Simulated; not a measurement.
# Sr on Be(0001): the work function

The potential energy of an electron, averaged over planes parallel to the surface, for a clean slab of Be(0001) and one with Sr on its upper face (PBE). Zero is each slab's Fermi level.

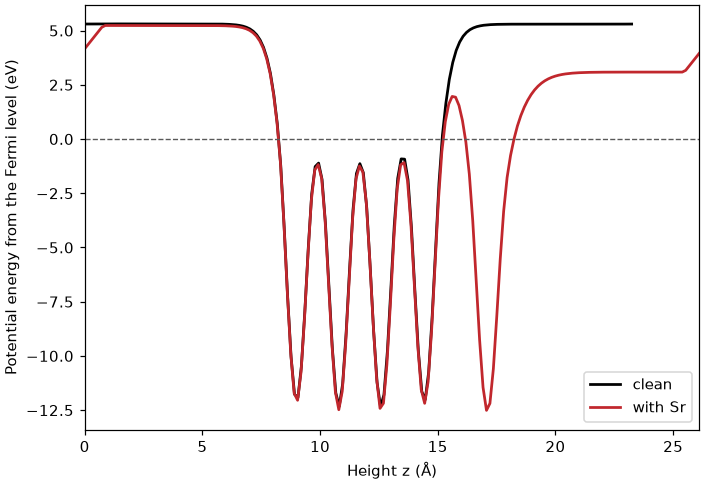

There is one Sr atom to 18.2 Å² of surface. Sr lowers the work function of the covered face from 5.30 to 3.09 eV; the bare lower face of the same slab stays at 5.23 eV. A drop means that the layer carries a dipole with its positive end outwards, of 0.22 e Å for each adsorbate. The slopes at the cell's edges are the counter-step of the dipole correction.

Values given without a source come from calculations.

Measured cost of the runs behind these results (PBE, cutoff 420 eV), all on 4 threads of Arm Neoverse V1, shared host:

| run | formula | atoms | k-mesh | wall time |
| --- | --- | --- | --- | --- |
| relaxation of atoms | Be | 4 | 15×15×1 | 5.8 s |
| relaxation of atoms and DOS | SrBe16 | 17 | 8×8×1 | 3.7 min |
